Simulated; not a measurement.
# Foreign atoms in C: formation energies and levels

Foreign atoms in C (Fd3̄m): Zn on a C site (Zn_C); Pt on a C site (Pt_C); Au on a C site (Au_C); Be on a C site (Be_C); Mo on a C site (Mo_C); W on a C site (W_C). All were run with PBEsol. Each line is the lowest formation energy of one defect, its slope the charge, its dots the transition levels. Chemical potentials are those of the pure elements.

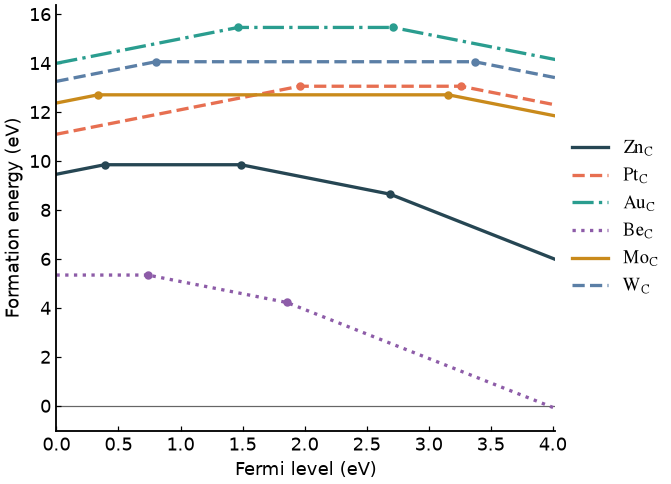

Be_C is an acceptor with its level in the gap, 0.74 eV above the valence edge. Zn_C, Pt_C, Au_C, Mo_C and W_C can act either way, depending on the Fermi level.

| defect | charge states | transition levels above the valence edge (eV) |
| --- | --- | --- |
| Zn_C | +1 to −2 | +1/0 at 0.39, 0/−1 at 1.49 and −1/−2 at 2.69 |
| Pt_C | +1 to −1 | +1/0 at 1.96 and 0/−1 at 3.26 |
| Au_C | +1 to −1 | +1/0 at 1.46 and 0/−1 at 2.71 |
| Be_C | 0 to −2 | 0/−1 at 0.74 and −1/−2 at 1.86 |
| Mo_C | +1 to −1 | +1/0 at 0.33 and 0/−1 at 3.16 |
| W_C | +1 to −1 | +1/0 at 0.80 and 0/−1 at 3.37 |

Charged states carry finite-size corrections of up to 1.58 eV. PBEsol gives a gap of 4.02 eV, probably less than the measured one, and it can misplace deep levels by an eV or more. Compounds of the foreign elements can set lower chemical potentials, which raises each defect's energy by an amount of its own and leaves its levels alone; so compare slopes and levels rather than heights.

Values given without a source come from calculations.

Wall times in the study that this comes from, which may hold more runs than are used here, on shared hosts:

| run | level | formula | atoms | charge | k-mesh | cutoff | hardware | runs | wall time |
| --- | --- | --- | --- | --- | --- | --- | --- | --- | --- |
| relaxation of atoms | PBEsol | ZnC127; PtC127 | 128 | -2 to 0 | 1×1×1 | 420 eV | 4 threads of Arm Neoverse V1 | 3 | 94 s to 3.7 min each |
| relaxation of atoms | PBEsol, spin-polarised | ZnC127; PtC127 | 128 | -1 to +1 | 1×1×1 | 420 eV | 4 threads of Arm Neoverse V1 | 7 | 3.6 to 19 min each |
| relaxation of atoms and bands | PBEsol | C | 2 | 0 | 4×4×4 | 420 eV | 4 threads of Arm Neoverse V1 | 2 | 0.67 to 0.68 s each |
| SCF, from a saved state | PBEsol | ZnC127; PtC127 | 128 | -2 to 0 | 2×2×2 | 420 eV | 4 threads of Arm Neoverse V1 | 9 | 87 s to 2.6 min each |
| SCF and fields at the nuclei, from a saved state | PBEsol, spin-polarised | ZnC127; PtC127 | 128 | -1 to +1 | 2×2×2 | 420 eV | 4 threads of Arm Neoverse V1 | 7 | 4.7 to 6.8 min each |
| SCF and bands | PBEsol | C | 2 | 0 | 8×8×8 | 420 eV | 4 threads of Arm Neoverse V1 | 2 | 0.66 to 0.7 s each |
| place-levels (post-processing) | PBEsol | ZnC127; PtC127 | 128 | 0 | – | – | 4 threads of Arm Neoverse V1 | 2 | 0.65 to 1.1 s each |
| relaxation of atoms | PBEsol | AuC127 | 128 | -1 to +1 | 1×1×1 | 420 eV | 4 threads of Intel Xeon Platinum 8488C (Sapphire Rapids) | 2 | 78 to 87 s each |
| relaxation of atoms | PBEsol, spin-polarised | AuC127 | 128 | -1 to +1 | 1×1×1 | 420 eV | 4 threads of Intel Xeon Platinum 8488C (Sapphire Rapids) | 3 | 2.9 to 4.6 min each |
| relaxation of atoms and bands | PBEsol | C | 2 | 0 | 4×4×4 | 420 eV | 4 threads of Intel Xeon Platinum 8488C (Sapphire Rapids) | 1 | 0.49 s |
| SCF, from a saved state | PBEsol | AuC127 | 128 | -1 to +1 | 2×2×2 | 420 eV | 4 threads of Intel Xeon Platinum 8488C (Sapphire Rapids) | 2 | 56 to 58 s each |
| SCF, from a saved state | PBEsol, spin-polarised | AuC127 | 128 | 0 | 2×2×2 | 420 eV | 4 threads of Intel Xeon Platinum 8488C (Sapphire Rapids) | 4 | 2 to 2.9 min each |
| SCF and fields at the nuclei, from a saved state | PBEsol, spin-polarised | AuC127 | 128 | -1 to +1 | 2×2×2 | 420 eV | 4 threads of Intel Xeon Platinum 8488C (Sapphire Rapids) | 3 | 2.2 to 2.7 min each |
| SCF and bands | PBEsol | C | 2 | 0 | 8×8×8 | 420 eV | 4 threads of Intel Xeon Platinum 8488C (Sapphire Rapids) | 1 | 0.47 s |
| place-levels (post-processing) | PBEsol | AuC127 | 128 | 0 | – | – | 4 threads of Intel Xeon Platinum 8488C (Sapphire Rapids) | 1 | 0.84 s |
| relaxation of atoms | PBEsol | BeC127 | 128 | -2 to 0 | 1×1×1 | 420 eV | 4 threads of Intel Xeon Platinum 8259CL at 2.50GHz (Skylake/Cascade Lake) | 2 | 67 s to 3.4 min each |
| relaxation of atoms | PBEsol, spin-polarised | BeC127 | 128 | -1 to +1 | 1×1×1 | 420 eV | 4 threads of Intel Xeon Platinum 8259CL at 2.50GHz (Skylake/Cascade Lake) | 4 | 2.6 to 5.6 min each |
| relaxation of atoms and bands | PBEsol | C | 2 | 0 | 4×4×4 | 420 eV | 4 threads of Intel Xeon Platinum 8259CL at 2.50GHz (Skylake/Cascade Lake) | 1 | 0.98 s |
| SCF, from a saved state | PBEsol | BeC127 | 128 | -2 to 0 | 2×2×2 | 420 eV | 4 threads of Intel Xeon Platinum 8259CL at 2.50GHz (Skylake/Cascade Lake) | 6 | 67 s to 1.8 min each |
| SCF and fields at the nuclei, from a saved state | PBEsol, spin-polarised | BeC127 | 128 | -1 to +1 | 2×2×2 | 420 eV | 4 threads of Intel Xeon Platinum 8259CL at 2.50GHz (Skylake/Cascade Lake) | 4 | 3.5 to 4.1 min each |
| SCF and bands | PBEsol | C | 2 | 0 | 8×8×8 | 420 eV | 4 threads of Intel Xeon Platinum 8259CL at 2.50GHz (Skylake/Cascade Lake) | 1 | 1.1 s |
| place-levels (post-processing) | PBEsol | BeC127 | 128 | 0 | – | – | 4 threads of Intel Xeon Platinum 8259CL at 2.50GHz (Skylake/Cascade Lake) | 1 | 1.9 s |
| relaxation of atoms | PBEsol, spin-polarised | MoC127; WC127 | 128 | -1 to +1 | 1×1×1 | 420 eV | 4 threads of Arm Neoverse V2 | 6 | 2.6 to 20 min each |
| relaxation of atoms | PBEsol | MoC127; WC127 | 128 | 0 | 1×1×1 | 420 eV | 4 threads of Arm Neoverse V2 | 2 | 1.8 to 4.4 min each |
| relaxation of atoms and bands | PBEsol | C | 2 | 0 | 4×4×4 | 420 eV | 4 threads of Arm Neoverse V2 | 2 | 0.56 to 0.66 s each |
| SCF and fields at the nuclei, from a saved state | PBEsol, spin-polarised | MoC127; WC127 | 128 | -1 to +1 | 2×2×2 | 420 eV | 4 threads of Arm Neoverse V2 | 6 | 2.9 to 4 min each |
| SCF, from a saved state | PBEsol | MoC127; WC127 | 128 | 0 | 2×2×2 | 420 eV | 4 threads of Arm Neoverse V2 | 6 | 78 s to 2 min each |
| SCF and bands | PBEsol | C | 2 | 0 | 8×8×8 | 420 eV | 4 threads of Arm Neoverse V2 | 2 | 0.51 to 0.56 s each |
| place-levels (post-processing) | PBEsol | MoC127; WC127 | 128 | 0 | – | – | 4 threads of Arm Neoverse V2 | 2 | 0.55 to 0.57 s each |

Each time is that of one step. Some steps read the files of earlier runs, which need not all be listed here.
